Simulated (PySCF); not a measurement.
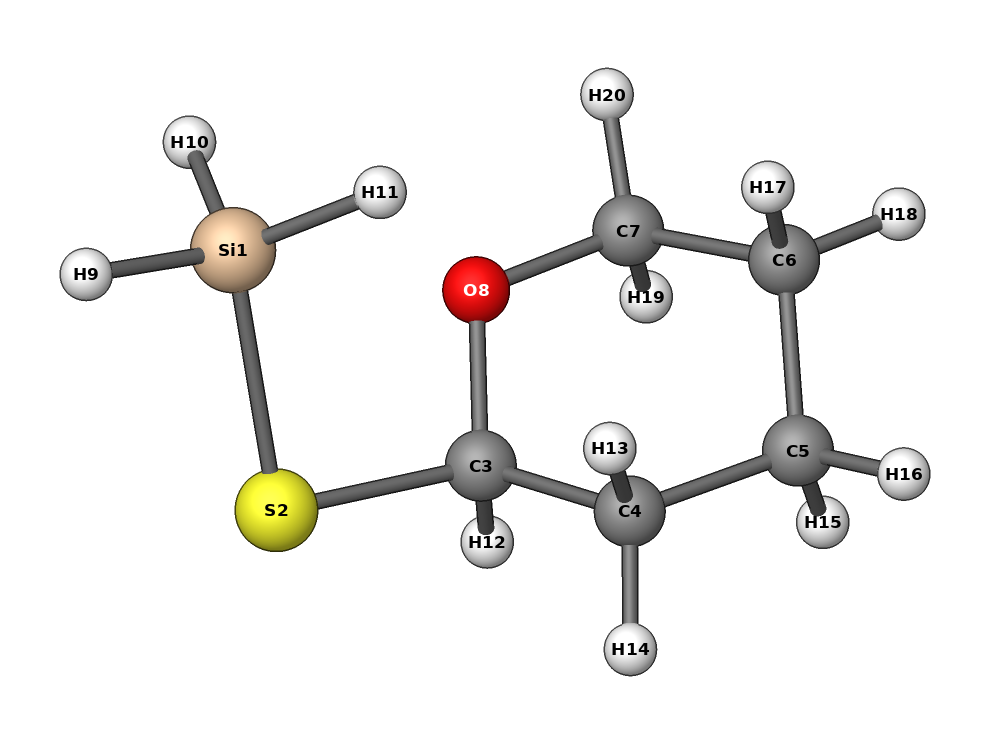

The questions are on Mulliken charges. The geometry was computed by an optimisation with GFN2-xTB. No frequency run is at hand to confirm it as a minimum. Properties computed with PBE0/pcSseg-1, gas phase (PySCF 2.14.0).

### Which atom carries the highest charge (most positive or least negative)?

Si1 (0.52 e).

### And the lowest?

O8 (−0.53 e).

List the Mulliken charges.

```tsv
atom	value (e)
Si1	0.52
S2	−0.25
C3	−0.07
C4	−0.14
C5	−0.25
C6	−0.24
C7	0.08
O8	−0.53
H9	−0.09
H10	−0.07
H11	−0.09
H12	0.14
H13	0.13
H14	0.14
H15	0.11
H16	0.13
H17	0.13
H18	0.12
H19	0.10
H20	0.13
```

Mulliken values depend strongly on the basis set and can even reverse the polarity of a bond. The geometry is semi-empirical. Around Si such bond lengths and angles can be off by a tenth of an ångström or more and by several degrees, and values that hang on the shape move with them.

The PBE0/pcSseg-1 NMR shielding run behind this (20 atoms in its input) took 36 s (wall time) on one thread (processor not recorded).
